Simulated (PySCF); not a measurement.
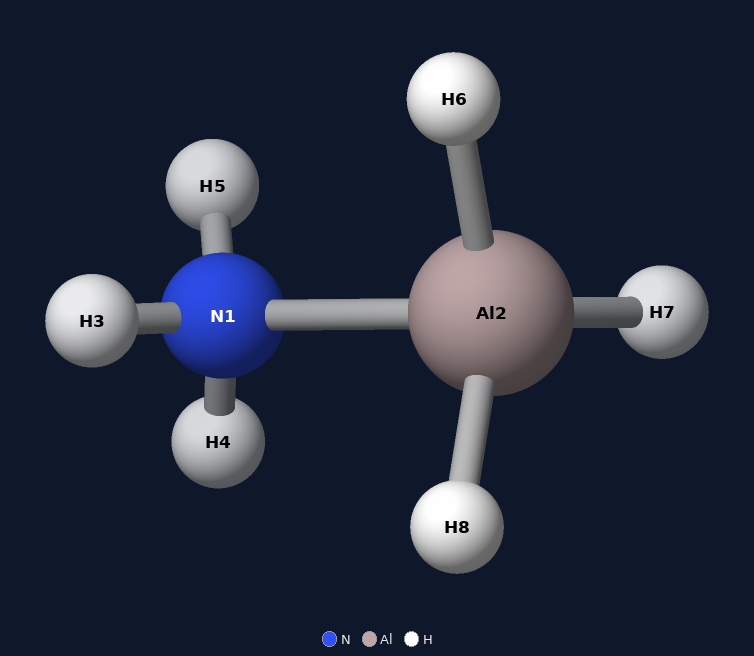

Atoms carry their numbers in the input. The computed structure is the end point of a PBE0-D3(BJ)/def2-SVP optimisation. No frequency run is at hand to confirm it as a minimum.

**Describe the coordination of atom 1.**

N1 has 4 neighbours (Al2 at 2.07, H3 at 1.02, H4 at 1.02, H5 at 1.02 Å); the arrangement is tetrahedral.

**Describe the coordination of atom 2.**

Al2 has 4 neighbours (N1 at 2.07, H6 at 1.61, H7 at 1.61, H8 at 1.61 Å); the arrangement is tetrahedral.

The PBE0-D3(BJ)/def2-SVP geometry optimisation behind this (8 atoms in its input) took 6.8 s (wall time) on one thread of Arm Neoverse V1, with a peak memory of 0.29 GiB. The host was shared, so the time is rough.
